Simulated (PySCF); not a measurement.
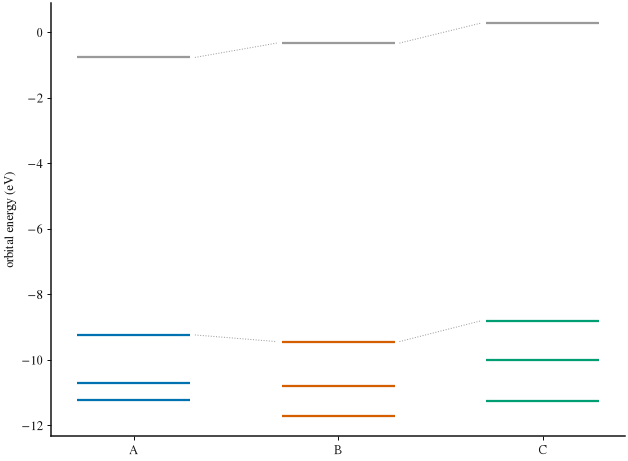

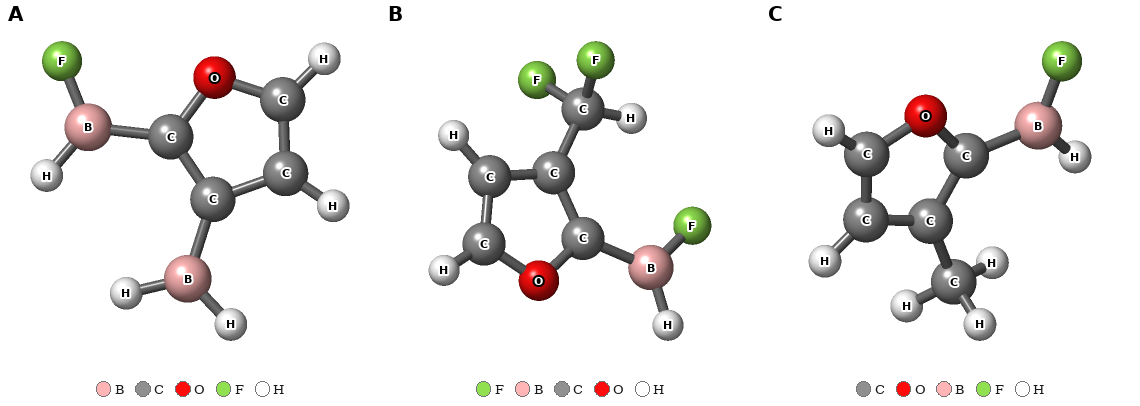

Related molecules: A is C₄H₅B₂FO, SMILES Bc1ccoc1BF; B is C₅H₄BF₃O, SMILES FBc1occc1C(F)F; C is C₅H₆BFO, SMILES Cc1ccoc1BF. Frontier orbital energies, ωB97X-D/def2-SVPD in PySCF 2.14.0, at a GFN2-xTB geometry (no frequency check); drawn are at most three filled levels and, in grey, the LUMO with any level within 0.03 eV of it; dotted lines join the HOMOs and the LUMOs.

What does the change do to the frontier levels?

Answer. From A to B the HOMO falls by 0.20 eV and the LUMO rises by 0.44 eV, so the separation goes from 8.47 to 9.11 eV. From A to C the HOMO rises by 0.43 eV and the LUMO rises by 1.05 eV, so the separation goes from 8.47 to 9.09 eV.

Limits of at least one run: empty levels above zero depend strongly on the basis; one conformer of a flexible molecule; the tight-binding geometry is rougher than a DFT one and adds to the error.

Timing: 3 timed runs behind this (TDDFT wB97X-D/def2-SVPD; inputs of 13 to 14 atoms) needed 45 to 88 s of wall time each, on one thread of Arm Neoverse V1. The hosts were shared, so the times are rough.
